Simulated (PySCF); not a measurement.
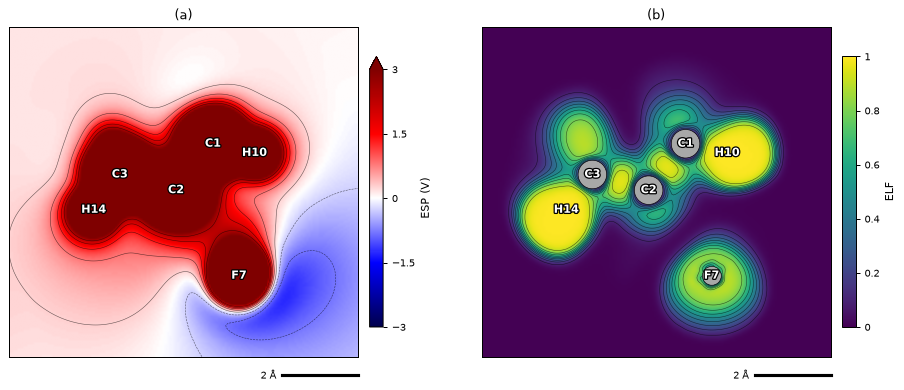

The picture shows: C₅H₉FO (SMILES CC(C)CC(=O)F). (a) electrostatic potential; (b) electron localisation function on the plane of atoms C2, C1 and H10. Grey discs cover the atomic cores in the ELF map.

Geometry: GFN2-xTB, normal-mode sample at 300 K.

All numbers below come from PBE0/pcSseg-1, SCF density, gas phase, non-relativistic in PySCF 2.14.0.

The calculation's input:

```
{"job": {"kind": "nmr", "xc": "PBE0", "basis": "pcSseg-1"}, "charge": 0, "multiplicity": 1}
C     -0.984456    -0.103610     1.190574
C     -0.318939     0.278534    -0.176145
C     -1.275757     0.082758    -1.384841
C      1.021213    -0.438433    -0.308321
C      2.094071     0.072606     0.666745
O      2.772705    -0.351461     1.600579
F      2.128596     1.477776     0.512053
H     -1.893723     0.477821     1.433521
H     -1.071775    -1.191667     1.202966
H     -0.388250     0.140019     2.112190
H     -0.260029     1.379274    -0.198637
H     -1.711650    -1.000561    -1.324336
H     -2.124352     0.810428    -1.392436
H     -0.666288     0.205284    -2.384050
H      0.906712    -1.547899    -0.259054
H      1.386595    -0.320045    -1.331653
```

Command:

```sh
OMP_NUM_THREADS=1 python probes_run.py task.json out
```

> Read the bonding off the picture.

- The section cuts through C, F and H sites.
- C–C (1.55 Å): the ELF peaks at about 0.95 between the atoms (localised, covalent bonding).
- C–C (1.57 Å): the ELF peaks at about 0.95 between the atoms: localised, covalent bonding.
- The ELF also peaks beside F7, away from the bonds: lone-pair regions.
- Outside the dense part of the molecule the potential is most negative (−1.3 V) near F7.

Timing: the PBE0/pcSseg-1 NMR shielding run behind this (16 atoms in its input) took 23 s of wall time on one thread of Arm Neoverse V2, with a peak memory of 0.75 GiB. The host was shared with other jobs.
